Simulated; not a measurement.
## Run report: C$_{2}$F$_{4}$, single-point calculation

The run: single-point calculation of C$_{2}$F$_{4}$. Method and program: BLYP/def2-SVP, RKS.

The geometry was optimised with r2SCAN/def2-SVP.

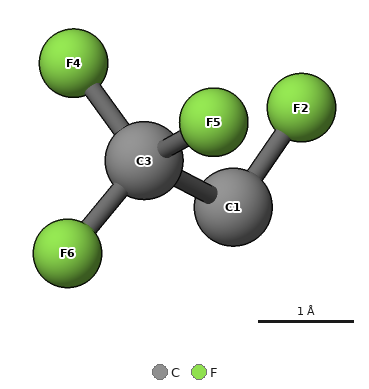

*The structure as given in the input (ball-and-stick view, seen at a tilt; atoms are numbered from 1 in the order of the input).*

### Input file
```yaml
crystal:
  periodic: [false, false, false]
  atoms:
    - symbol: C
      position_ang: [0.060852, 0.052748, -0.533585]
    - symbol: F
      position_ang: [-0.682712, 0.244811, -1.580631]
    - symbol: C
      position_ang: [-0.961155, 0.027152, 0.634662]
    - symbol: F
      position_ang: [-1.837539, -0.969377, 0.444169]
    - symbol: F
      position_ang: [-1.621713, 1.192797, 0.681936]
    - symbol: F
      position_ang: [-0.341223, -0.161911, 1.791468]
basis:
  gaussian:
    orbitals: def2-SVP
hamiltonian:
  xc: {name: BLYP}
```

Launched with:
```bash
dft run input.yaml --threads 8 --pin off --max-ram 17400MiB --events-out events.jsonl --progress --plain --runs-dir runs
```

### Log
```
Functional definition: BLYP
  name "BLYP"
  parameter beta = 0.0042
  parameter a = 0.04918
  parameter b = 0.132
  parameter c = 0.2533
  parameter d = 0.349
  exchange = b88_x(beta = beta)
  correlation = lyp_c(a = a, b = b, c = c, d = d)
908 factors; their error is unknown
mean field evaluation 1: about -12924.1256 eV, gradient 3.9e1 eV
mean field evaluation 2: about -12921.0217 eV, gradient 6.2e1 eV
mean field evaluation 4: about -12926.3834 eV, gradient 1.7e0 eV
mean field evaluation 8: about -12926.3874 eV, gradient 5.1e-2 eV
mean field evaluation 16: about -12926.3123 eV, gradient 4.2e-5 eV
mean field -12926.31226091 eV, -475.0332138192 hartree, gradient 4.2e-5 eV, S^2 0.000000; 0 other end points of the search recorded, 0 dependent functions left out
reference -12926.31243932 eV, -475.0332203758 hartree; 24, 24 occupied and 60, 60 virtual orbitals, 908 factors
Total energy: -12926.31243932 eV, -475.0332203758 hartree
```

### Key numbers

```json
{"quantity": "outcome", "value": "converged"}
{"quantity": "total energy", "value": "−475.033220 hartree"}
{"quantity": "basis functions", "value": "84"}
{"quantity": "SCF solution under orbital rotations", "value": "stable"}
{"quantity": "hardware", "value": "8 threads of Arm Neoverse V2, 24 GiB of memory available, shared host"}
{"quantity": "peak memory", "value": "0.12 GiB"}
```

Timing: the run behind this (6 atoms in its input) took 0.28 s (wall time) on 8 threads of Arm Neoverse V2. The machine was shared, so the time is rough. The program was a development build.
